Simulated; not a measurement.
**Ca2Se: candidate structures**

2 trial structures of Ca2Se are relaxed, then compared.

Method: DFT PBE, scalar-relativistic, plane waves, PAW.

### 1 Starting point

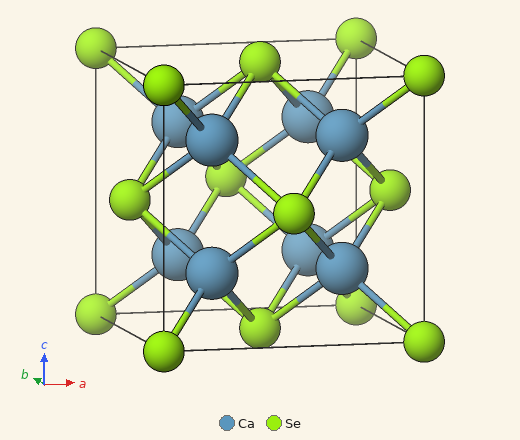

Start, viewed slightly off an axis; calcium blue, selenium green. Atoms on the faces are drawn again on the opposite ones. The cell drawn here is the conventional one.

As a file:

```xyz
3
Lattice="0.0000 3.4315 3.4315 3.4315 0.0000 3.4315 3.4315 3.4315 0.0000" Properties=species:S:1:pos:R:3 pbc="T T T"
Ca    1.7158    1.7158    1.7158
Ca    5.1473    5.1473    5.1473
Se    0.0000    0.0000    0.0000
```

This is candidate A: anti-fluorite type (Fm-3m, No. 225).

### 2 Quick check of gap, pressure and forces (candidate A)

File input.yaml:

```yaml
crystal:
  lattice:
    - [0.0, 3.4315141938, 3.4315141938]
    - [3.4315141938, 0.0, 3.4315141938]
    - [3.4315141938, 3.4315141938, 0.0]
  atoms:
    - { symbol: Ca, position: [0.25, 0.25, 0.25] }
    - { symbol: Ca, position: [0.75, 0.75, 0.75] }
    - { symbol: Se, position: [0.0, 0.0, 0.0] }
basis:
  ecutwfc: 420
kpoints:
  mp_grid: { grid: [4, 4, 4] }
hamiltonian:
  xc: pbe
scf:
  occupations: { method: gaussian, width: 0.1 }
  lower_state_search: "off"
output:
  forces: true
  stress: true
  eigenvalues: true
```

Launch:

```sh
> dft run input.yaml --threads 1 --pin off --max-ram 2560MiB --backend cpu --events-out ev --progress --plain --runs-dir out
```

Output, cut to the lines that bear on the results:

```text
Warning: RAYON_NUM_THREADS=1 ignored (pool sized by the plan → 1); use --threads N
[...]
Pseudopotentials: kind: paw
Pseudopotential: Ca, paw, valence charge 10, recommended cutoff 420 eV (normal), Ca.paw
Pseudopotential: Se, paw, valence charge 16, recommended cutoff 420 eV (normal), Se.paw
Functional definition: PBE
[...]
Crystal: 3 atoms, lattice volume = 80.814 Å³
Basis set: ecut = 420 eV, 1591 PW (Γ), exchange–correlation on 72×72×72 points (8 copies of the dense FFT grid, shifted against one another)
Bands: 22, of which v1, the nominal top of the filled ones, is band 18 counted from 1 (17 counted from 0)
Symmetry: 48 space group operations
Space group: Fm-3m (ITA 225), of the structure as read, at distance tolerance 4.3e-5 Å
[...]
SCF iter   6: F=-9105.631308 eV  HF=-9105.631308 eV  |F-HF|=2.81e-9  |Δ(HF+E_count)|=   1.50e-7  Δρ=2.13e-6  dr2=3.29e-9  ethr=2.78e-10  ⟨swp⟩=5.6  Hψ=782  notcnv=0
[...]
SCF converged after 6 iterations
Free energy (F): -9105.631308 eV
[...]
E sigma→0 (E₀):  -9105.629565 eV
Entropy (-TS):   -0.003485 eV (-1.162 meV/atom)
Fermi energy:    9.312875 eV
[...]
--- Forces (eV/Å), atoms counted from 1 ---
  atom   1  Ca     0.00000000    -0.00000000     0.00000000
  atom   2  Ca     0.00000000     0.00000000     0.00000000
  atom   3  Se    -0.00000000    -0.00000000     0.00000000
[...]
--- Stress (GPa, compression-positive) ---
        2.973890      -0.000000       0.000000
        0.000000       2.973890      -0.000000
       -0.000000       0.000000       2.973890
  P = ⅓ Tr σ = 2.9739 GPa (29.739 kbar)
--- Band table (eV; the first three rows and the last of 8) ---
[... band rows left out ...]
[...]
```

Wall time 0.67 s (1 thread of Intel Xeon 6975P-C (Granite Rapids), shared host); peak memory 0.36 GiB.

Read-out: pressure 3.0 GPa, largest force 0.00 eV/Å, gap on this mesh none (metal). By this gap the next run takes a mesh of 12×12×12.

### 3 Full relaxation (candidate A)

Changes to input.yaml since step 2:

```diff
@@ -12,3 +12,3 @@
 kpoints:
-  mp_grid: { grid: [4, 4, 4] }
+  mp_grid: { grid: [12, 12, 12] }
 hamiltonian:
@@ -17,3 +17,2 @@
   occupations: { method: gaussian, width: 0.1 }
-  lower_state_search: "off"
 output:
@@ -22 +21,6 @@
   eigenvalues: true
+relax:
+  adjacent_minimum: "off"
+  f_tol: 0.01
+  max_steps: 80
+  cell: { stress_tol: 0.05 }
```

Launch:

```sh
> dft run input.yaml --threads 1 --pin off --max-ram 2560MiB --backend cpu --events-out ev --progress --plain --runs-dir out
```

Output:

```text
Warning: RAYON_NUM_THREADS=1 ignored (pool sized by the plan → 1); use --threads N
Engine: dft, x86_64-unknown-linux-gnu
Pseudopotentials: kind: paw
Pseudopotential: Ca, paw, valence charge 10, recommended cutoff 420 eV (normal), Ca.paw
Pseudopotential: Se, paw, valence charge 16, recommended cutoff 420 eV (normal), Se.paw
Functional definition: PBE
  parameter kappa = 0.804
  parameter beta = 0.06672455060314922
  exchange = pbe_x(kappa = kappa, mu = beta*pi^2/3)
  correlation = pbe_c(beta = beta)
Crystal: 3 atoms, lattice volume = 80.814 Å³
Basis set: ecut = 420 eV, 1591 PW (Γ), exchange–correlation on 72×72×72 points (8 copies of the dense FFT grid, shifted against one another)
Bands: 22, of which v1, the nominal top of the filled ones, is band 18 counted from 1 (17 counted from 0)
Symmetry: 48 space group operations
Space group: Fm-3m (ITA 225), of the structure as read, at distance tolerance 4.3e-5 Å
k-points: 72 of 1728
Non-local potential: Ca, projectors of the file, l = 0: 3, l = 1: 2, l = 2: 2
Non-local potential: Se, projectors of the file, l = 0: 2, l = 1: 2, l = 2: 3, l = 3: 1
PAW form: soft (Blöchl's): semilocal exchange-correlation on the pseudo side does not see the compensation charge
PAW one-centre angular grid: Ca, 110 points (default); XC on 64 Gauss nodes
PAW one-centre angular grid: Se, 590 points (default); XC on 64 Gauss nodes
Initial density: superposition of atomic densities (neutral atoms: chi_scale 0, normalization atom), corrected by the library's trained network
Initial wavefunctions: pseudopotential atomic-orbital guess
Functional: x = pbe(κ = 0.804, μ = 0.2195149727645171), c = pbe(β = 0.06672455060314922)
SCF iter   1: F=—  HF=-9105.596615 eV  |F-HF|=—  |Δ(HF+E_count)|=         —  Δρ=1.91e-3  dr2=3.91e-3  ethr=1.77e-3  ⟨swp⟩=6.3  Hψ=8361  notcnv=0
preconditioner: auto → Kerker (q_TF=auto, 2.384 Å⁻¹)  [metal: Δε(μ)=0.010 eV  Ē_g=5.054 eV  σ=0.100 eV  W_gap=0.06  n_scr=14 (ndim 8)  ℏωp=11.7 eV  f_vac=0.000  D(μ)=1.93/eV (n_scr^D=14)]
SCF iter   2: F=—  HF=-9105.596370 eV  |F-HF|=—  |Δ(HF+E_count)|=   2.45e-4  Δρ=1.12e-3  dr2=1.27e-3  ethr=1.09e-5  ⟨swp⟩=2.0  Hψ=2420  notcnv=0
SCF iter   3: F=—  HF=-9105.596534 eV  |F-HF|=—  |Δ(HF+E_count)|=   1.64e-4  Δρ=3.32e-4  dr2=1.55e-4  ethr=3.52e-6  ⟨swp⟩=2.0  Hψ=2892  notcnv=0
SCF iter   4: F=—  HF=-9105.596493 eV  |F-HF|=—  |Δ(HF+E_count)|=   4.17e-5  Δρ=1.63e-4  dr2=2.65e-5  ethr=4.32e-7  ⟨swp⟩=2.0  Hψ=2892  notcnv=0
SCF iter   5: F=—  HF=-9105.596505 eV  |F-HF|=—  |Δ(HF+E_count)|=   1.20e-5  Δρ=4.24e-5  dr2=3.41e-6  ethr=7.35e-8  ⟨swp⟩=2.0  Hψ=1904  notcnv=0
SCF iter   6: F=—  HF=-9105.596504 eV  |F-HF|=—  |Δ(HF+E_count)|=   9.11e-7  Δρ=1.50e-5  dr2=3.00e-7  ethr=9.48e-9  ⟨swp⟩=2.0  Hψ=2891  notcnv=0
SCF iter   7: F=-9105.596504 eV  HF=-9105.596504 eV  |F-HF|=3.42e-10  |Δ(HF+E_count)|=   1.04e-7  Δρ=3.43e-6  dr2=1.18e-8  ethr=2.78e-10  ⟨swp⟩=5.5  Hψ=7014  notcnv=0
SCF 1 converged in 7 iterations: F = -9105.596504 eV  dr2 = 1.18e-8
relax step   1: F+E_penalty+E_count = -9105.59650379 eV  Δ(F+E_penalty+E_count) = +0.000e0 eV  max|allowed force component| = 1.002e-17 eV/Å  Δτ_max = 0.0000 Å  P = +2.766 GPa  Ω = 80.814 Å³  (7 SCF iters, dr2 threshold 1.00e-7 eV, accepted)
Crystal: 3 atoms, lattice volume = 86.826 Å³
Basis set: ecut = 420 eV, 1687 PW (Γ), exchange–correlation on 72×72×72 points (8 copies of the dense FFT grid, shifted against one another)
Initial density: handed on by an earlier stage of this run
Initial wavefunctions: those handed on with the density
iter 1 solved again at ethr=1.40e-4 eV; its pass at ethr=3.10e-3 eV (dr2=5.06e-2 eV) is discarded
SCF iter   1: F=—  HF=-9105.665955 eV  |F-HF|=—  |Δ(HF+E_count)|=         —  Δρ=5.14e-3  dr2=5.05e-2  ethr=1.40e-4  ⟨swp⟩=1.0  Hψ=9465  notcnv=0
preconditioner: auto → Kerker (q_TF=auto, 2.356 Å⁻¹)  [metal: Δε(μ)=0.005 eV  Ē_g=4.929 eV  σ=0.100 eV  W_gap=0.03  n_scr=14 (ndim 8)  ℏωp=11.3 eV  f_vac=0.000  D(μ)=1.49/eV (n_scr^D=8)]
SCF iter   2: F=—  HF=-9105.653752 eV  |F-HF|=—  |Δ(HF+E_count)|=   1.22e-2  Δρ=2.42e-3  dr2=1.20e-2  ethr=1.40e-4  ⟨swp⟩=2.0  Hψ=2151  notcnv=0
SCF iter   3: F=—  HF=-9105.650003 eV  |F-HF|=—  |Δ(HF+E_count)|=   3.75e-3  Δρ=8.99e-4  dr2=9.10e-4  ethr=3.35e-5  ⟨swp⟩=2.0  Hψ=2892  notcnv=0
SCF iter   4: F=—  HF=-9105.649597 eV  |F-HF|=—  |Δ(HF+E_count)|=   4.05e-4  Δρ=5.17e-4  dr2=1.46e-4  ethr=2.53e-6  ⟨swp⟩=2.0  Hψ=2888  notcnv=0
SCF iter   5: F=—  HF=-9105.649612 eV  |F-HF|=—  |Δ(HF+E_count)|=   1.51e-5  Δρ=8.43e-5  dr2=7.83e-6  ethr=4.04e-7  ⟨swp⟩=2.1  Hψ=2835  notcnv=0
SCF iter   6: F=—  HF=-9105.649611 eV  |F-HF|=—  |Δ(HF+E_count)|=   1.19e-6  Δρ=1.73e-5  dr2=3.41e-7  ethr=2.18e-8  ⟨swp⟩=2.0  Hψ=2895  notcnv=0
SCF iter   7: F=-9105.649611 eV  HF=-9105.649611 eV  |F-HF|=9.82e-10  |Δ(HF+E_count)|=   5.22e-8  Δρ=2.68e-6  dr2=6.84e-9  ethr=8.33e-10  ⟨swp⟩=6.8  Hψ=7810  notcnv=0
SCF 2 converged in 7 iterations: F = -9105.649611 eV  dr2 = 6.84e-9
relax step   2: F+E_penalty+E_count = -9105.64961129 eV  Δ(F+E_penalty+E_count) = -5.311e-2 eV  max|allowed force component| = 5.204e-17 eV/Å  Δτ_max = 0.0000 Å  P = +0.226 GPa  Ω = 86.826 Å³  energy of the carried Pulay correction = -2.482e-4 eV  (7 SCF iters, dr2 threshold 3.00e-7 eV, accepted)
Crystal: 3 atoms, lattice volume = 87.405 Å³
iter 1 solved again at ethr=1.31e-6 eV; its pass at ethr=3.10e-3 eV (dr2=4.72e-4 eV) is discarded
SCF iter   1: F=—  HF=-9105.650175 eV  |F-HF|=—  |Δ(HF+E_count)|=         —  Δρ=4.74e-4  dr2=4.36e-4  ethr=1.31e-6  ⟨swp⟩=2.3  Hψ=9355  notcnv=0
preconditioner: auto → Kerker (q_TF=auto, 2.353 Å⁻¹)  [metal: Δε(μ)=0.012 eV  Ē_g=4.793 eV  σ=0.100 eV  W_gap=0.07  n_scr=14 (ndim 8)  ℏωp=11.2 eV  f_vac=0.000  D(μ)=1.64/eV (n_scr^D=14)]
SCF iter   2: F=—  HF=-9105.650069 eV  |F-HF|=—  |Δ(HF+E_count)|=   1.06e-4  Δρ=2.19e-4  dr2=1.00e-4  ethr=1.21e-6  ⟨swp⟩=2.0  Hψ=1856  notcnv=0
SCF iter   3: F=—  HF=-9105.650046 eV  |F-HF|=—  |Δ(HF+E_count)|=   2.32e-5  Δρ=7.93e-5  dr2=7.10e-6  ethr=2.79e-7  ⟨swp⟩=2.0  Hψ=2892  notcnv=0
SCF iter   4: F=—  HF=-9105.650043 eV  |F-HF|=—  |Δ(HF+E_count)|=   2.66e-6  Δρ=4.46e-5  dr2=1.11e-6  ethr=1.97e-8  ⟨swp⟩=2.0  Hψ=2888  notcnv=0
SCF iter   5: F=-9105.650043 eV  HF=-9105.650043 eV  |F-HF|=5.93e-10  |Δ(HF+E_count)|=   1.28e-7  Δρ=7.75e-6  dr2=5.68e-8  ethr=3.56e-10  ⟨swp⟩=3.3  Hψ=6350  notcnv=0
the search or the solves at the SCF's close seem to have found levels that the self-consistency loop had missed (the run counts 1). By its estimate they hold under 1e-12 electrons; where the run keeps them, the occupations were computed again with them
SCF 3 converged in 5 iterations: F = -9105.650043 eV  dr2 = 5.68e-8
relax step   3: F+E_penalty+E_count = -9105.65004324 eV  Δ(F+E_penalty+E_count) = -4.320e-4 eV  max|allowed force component| = 2.043e-17 eV/Å  Δτ_max = 0.0000 Å  P = +0.027 GPa  Ω = 87.405 Å³  energy of the carried Pulay correction = -2.711e-4 eV  (5 SCF iters, dr2 threshold 1.28e-7 eV, accepted)
Initial wavefunctions: pseudopotential atomic-orbital guess (no wavefunctions were taken with the density)
iter 1 solved again at ethr=4.09e-8 eV; its pass at ethr=3.10e-3 eV (dr2=1.47e-5 eV) is discarded
SCF iter   1: F=—  HF=-9105.647298 eV  |F-HF|=—  |Δ(HF+E_count)|=         —  Δρ=5.88e-4  dr2=6.92e-6  ethr=4.09e-8  ⟨swp⟩=3.3  Hψ=13227  notcnv=0
preconditioner: auto → Kerker (q_TF=auto, 2.353 Å⁻¹)  [metal: Δε(μ)=0.011 eV  Ē_g=4.782 eV  σ=0.100 eV  W_gap=0.06  n_scr=14 (ndim 8)  ℏωp=11.2 eV  f_vac=0.000  D(μ)=1.66/eV (n_scr^D=14)]
SCF iter   2: F=—  HF=-9105.649560 eV  |F-HF|=—  |Δ(HF+E_count)|=   2.26e-3  Δρ=2.98e-4  dr2=1.78e-6  ethr=1.92e-8  ⟨swp⟩=2.0  Hψ=1873  notcnv=0
SCF iter   3: F=—  HF=-9105.650316 eV  |F-HF|=—  |Δ(HF+E_count)|=   7.56e-4  Δρ=1.15e-5  dr2=1.00e-8  ethr=4.93e-9  ⟨swp⟩=2.1  Hψ=1919  notcnv=0
SCF iter   4: F=—  HF=-9105.650317 eV  |F-HF|=—  |Δ(HF+E_count)|=   1.01e-6  Δρ=1.63e-6  dr2=1.53e-9  ethr=2.78e-11  ⟨swp⟩=2.0  Hψ=2890  notcnv=0
SCF iter   5: F=—  HF=-9105.650317 eV  |F-HF|=—  |Δ(HF+E_count)|=   2.85e-9  Δρ=8.14e-7  dr2=4.75e-10  ethr=4.26e-12  ⟨swp⟩=2.0  Hψ=2879  notcnv=0
SCF iter   6: F=—  HF=-9105.650317 eV  |F-HF|=—  |Δ(HF+E_count)|=  8.40e-10  Δρ=1.86e-7  dr2=4.57e-11  ethr=1.32e-12  ⟨swp⟩=2.0  Hψ=1881  notcnv=0
SCF iter   7: F=-9105.650317 eV  HF=-9105.650317 eV  |F-HF|=3.64e-12  |Δ(HF+E_count)|=  1.82e-11  Δρ=4.37e-8  dr2=3.22e-12  ethr=1.00e-12  ⟨swp⟩=5.5  Hψ=6322  notcnv=0
SCF 4 converged in 7 iterations: F = -9105.650317 eV  dr2 = 3.22e-12
relax step   4: F+E_penalty+E_count = -9105.65031714 eV  Δ(F+E_penalty+E_count) = -2.739e-4 eV  max|allowed force component| = 1.311e-17 eV/Å  Δτ_max = 0.0000 Å  P = +0.027 GPa  Ω = 87.405 Å³  stress off target by 2.67e-2 GPa  SCF on the basis re-selected at this cell (its energy is not comparable with the rows above)  (7 SCF iters)
basis re-selected at this cell: Δ(F+E_penalty+E_count) = -2.739e-4 eV, ΔP = +0.000 GPa vs the last step (what re-selecting the basis moved, of the pressure what is left beyond the Pulay correction that the steps carried, after the strain that the cell walked since its last selection, with what the two solves' SCF thresholds leave and, on support functions, any second-order correction that the steps lacked; it is no measure of the basis error at this ecutwfc). This SCF's stress stands 2.67e-2 GPa from its target on what of the cell is left free (relax.cell.stress_tol is 5.00e-2 GPa) and its largest allowed force component is 1.31e-17 eV/Å (relax.f_tol is 1.00e-2 eV/Å): within both
SCF converged after 7 iterations
Free energy (F): -9105.650317 eV
Harris-Foulkes:  -9105.650317 eV  (|F-HF|=3.64e-12)
Internal energy: -9105.641994 eV  (E = F + TS)
E sigma→0 (E₀):  -9105.646156 eV
Entropy (-TS):   -0.008323 eV (-2.774 meV/atom)
Fermi energy:    8.510462 eV
--- Per-component energies (eV) ---
  E_band       = -692.217824
  E_kinetic    = 676.511154
  E_local      = -4295.700524  (includes V_loc(G=0)·N_el)
  E_nonlocal   = -468.601226
  E_hartree    = 1873.623920
  E_xc         = -379.573777
  E_vxc        = -441.787972  (∫ρ·V_xc dr)
  E_paw        = -3627.905612  (= ΣΔE_a)
  E_vpaw       = 90.113559  (= ΣTr[D̂ρ^β])
  E_aug_tail   = -0.000610  (compensation charges beyond the density's cutoff)
  E_ewald      = -2883.995319
  E_smearing   = -0.008323  (= −TS)
  E_closure    = -0.000000  (closes the sum)
  Σ components = -9105.650317   (vs F -9105.650317, Δ=0.00e0)
--- Forces (eV/Å), atoms counted from 1 ---
  atom   1  Ca     0.00000000    -0.00000000     0.00000000
  atom   2  Ca     0.00000000     0.00000000    -0.00000000
  atom   3  Se     0.00000000     0.00000000     0.00000000
  max |Σ_I F_I| component: 4.63e-18 eV/Å
--- Stress (GPa, compression-positive) ---
        0.026704      -0.000000       0.000000
       -0.000000       0.026704      -0.000000
       -0.000000       0.000000       0.026704
  P = ⅓ Tr σ = 0.0267 GPa (0.267 kbar)
--- Band table (eV; the first three rows and the last of 72) ---
  k-point 0: bands = ["-40.4431", "-40.4431", "-40.4431", "-40.4372", "-40.4372", "-33.9127", "-33.8585", "-14.9996", "-14.9996", "-14.9996", "-14.8412", "-14.8412", "-14.8412", "-5.8911", "3.9309", "3.9309", "3.9309", "6.5114", "8.5202", "8.5202", "11.3657", "11.3657"]
  k-point 1: bands = ["-40.4431", "-40.4431", "-40.4431", "-40.4372", "-40.4372", "-33.9117", "-33.8594", "-14.9979", "-14.9971", "-14.9971", "-14.8456", "-14.8441", "-14.8441", "-5.8790", "3.8334", "3.9409", "3.9409", "6.7151", "8.5428", "8.5428", "10.9773", "11.2372"]
  k-point 2: bands = ["-40.4431", "-40.4431", "-40.4431", "-40.4372", "-40.4372", "-33.9089", "-33.8620", "-14.9930", "-14.9898", "-14.9898", "-14.8581", "-14.8526", "-14.8526", "-5.8459", "3.6231", "3.9682", "3.9682", "7.2192", "8.6132", "8.6132", "10.5232", "11.0080"]
  k-point 71: bands = ["-40.4431", "-40.4431", "-40.4431", "-40.4372", "-40.4372", "-33.8848", "-33.8848", "-15.0670", "-15.0467", "-14.9271", "-14.9271", "-14.8105", "-14.8087", "-5.6577", "3.5262", "3.5262", "4.0886", "7.5346", "9.0792", "9.0792", "10.1972", "10.3662"]
--- Relaxed structure (3 steps of the walk, 3 accepted, 1 SCFs on fresh bases) ---
  F+E_penalty+E_count = -9105.65031714 eV   max|allowed force component| = 1.311e-17 eV/Å   (the final SCF, on the basis selected at the relaxed cell)
  cell:  # Å, volume = 87.4055 Å³
    - [-3.8215290246716966e-35, 3.5223800680419273, 3.5223800680419273]
    - [3.5223800680419273, 5.73229353700754e-35, 3.5223800680419273]
    - [3.5223800680419273, 3.5223800680419273, -2.1018409635694303e-34]
  atoms:
    - { symbol: Ca, position: [0.25, 0.25, 0.25] }
    - { symbol: Ca, position: [0.75, 0.75, 0.75] }
    - { symbol: Se, position: [-3.654835734539117e-35, 2.834592466635709e-35, 2.894812611879002e-35] }
```

Run time: 15 s. Hardware: 1 thread of Intel Xeon 6975P-C (Granite Rapids), shared host; peak memory 0.47 GiB.

The steps of the relaxation:

| step | energy from step 1 (eV/cell) | largest force component (eV/Å) | pressure (GPa) | volume (Å³) |
| --- | --- | --- | --- | --- |
| 1 | 0.0000 | 0.0000 | 2.77 | 80.81 |
| 2 | -0.0531 | 0.0000 | 0.23 | 86.83 |
| 3 | -0.0535 | 0.0000 | 0.03 | 87.41 |
| 4 | -0.0538 | 0.0000 | 0.03 | 87.41 |

Step 1 is the start. Step 4 repeats the geometry before it on a plane-wave basis chosen anew for that cell, so its energy need not be comparable with the rows above.

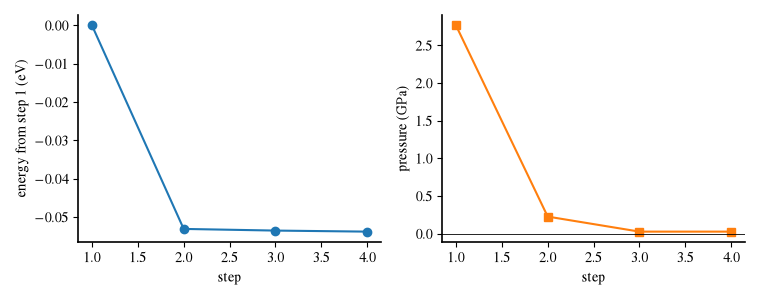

Energy and pressure along the relaxation.

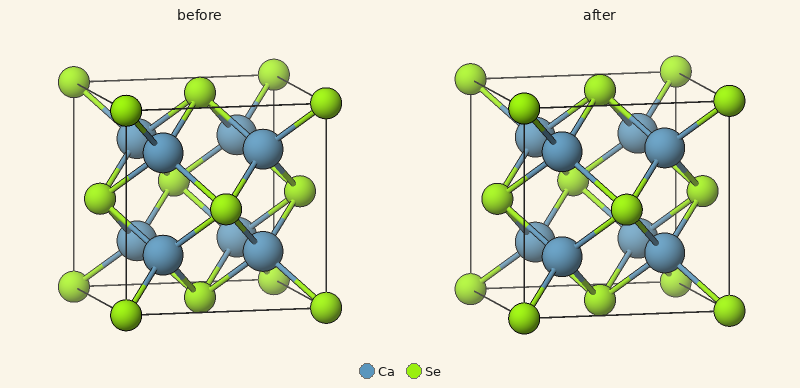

The structure before (left) and after (right) the relaxation, drawn at the same scale.

Lengths and angles in the start's conventional setting:

|  | before | after | change |
| --- | --- | --- | --- |
| a (Å) | 6.863 | 7.045 | +2.6 % |
| b (Å) | 6.863 | 7.045 | +2.6 % |
| c (Å) | 6.863 | 7.045 | +2.6 % |
| volume (Å³/atom) | 26.94 | 29.14 | +8.2 % |
| shortest distance (Å) | 2.972 | 3.050 | +2.6 % |
| space group (0.01 Å) | Fm-3m | Fm-3m | same |

The run keeps the 48 symmetry operations of the start, so it could not have lowered the symmetry.

### 4 Variant: occupations.method tetrahedron, chi_scale 0.0, width left out

File input.yaml:

```yaml
crystal:
  lattice:
    - [0.0, 3.522380068, 3.522380068]
    - [3.522380068, 0.0, 3.522380068]
    - [3.522380068, 3.522380068, 0.0]
  atoms:
    - { symbol: Ca, position: [0.25, 0.25, 0.25] }
    - { symbol: Ca, position: [0.75, 0.75, 0.75] }
    - { symbol: Se, position: [0.0, 0.0, 0.0] }
basis:
  ecutwfc: 420
kpoints:
  mp_grid: { grid: [12, 12, 12] }
hamiltonian:
  xc: pbe
scf:
  occupations: { method: tetrahedron }
  initial_density: { chi_scale: 0.0 }
output:
  forces: true
  eigenvalues: true
  stress: true
```

Launch:

```sh
> dft run input.yaml --threads 1 --pin off --max-ram 2560MiB --backend cpu --events-out ev --progress --plain --runs-dir out
```

Output, cut to the lines that bear on the results:

```text
Warning: output.forces, output.stress, relax.cell or npt_langevin: where a Kohn–Sham band that disperses or a degenerate level is filled in part under the method tetrahedron, the forces or the stress that this run publishes need not agree with its energy (scf.occupations.method in the [...]
Warning: RAYON_NUM_THREADS=1 ignored (pool sized by the plan → 1); use --threads N
[...]
Pseudopotentials: kind: paw
Pseudopotential: Ca, paw, valence charge 10, recommended cutoff 420 eV (normal), Ca.paw
Pseudopotential: Se, paw, valence charge 16, recommended cutoff 420 eV (normal), Se.paw
[...]
Free energy (F): -9105.644974 eV
[...]
E sigma→0 (E₀):  -9105.644974 eV
Entropy (-TS):   -0.000022 eV (-0.007 meV/atom)
Fermi energy:    8.535911 eV
[...]
--- Forces (eV/Å), atoms counted from 1 ---
  atom   1  Ca    -0.00000000    -0.00000000     0.00000000
  atom   2  Ca    -0.00000000    -0.00000000     0.00000000
  atom   3  Se    -0.00000000     0.00000000    -0.00000000
[...]
--- Stress (GPa, compression-positive) ---
        0.075335      -0.000000       0.000000
        0.000000       0.075335      -0.000000
        0.000000       0.000000       0.075335
  P = ⅓ Tr σ = 0.0753 GPa (0.753 kbar)
--- Band table (eV; the first three rows and the last of 72) ---
[... band rows left out ...]
[...]
```

It took 3.7 s on 1 thread of Intel Xeon 6975P-C (Granite Rapids), shared host; peak memory 0.43 GiB.

```csv
run,ending,energy change,pressure (GPa),gap (eV),force (eV/Å),cycles,time
step 3,converged,0,0.0,0.00,0.00,-,15 s
variant,converged,+0.4 meV/atom (σ→0),0.1,0.00,0.00,8,3.7 s
```

Changing the smearing and start hardly moves the energy: +0.4 meV/atom.

(Part 1 of 4 ends here.)
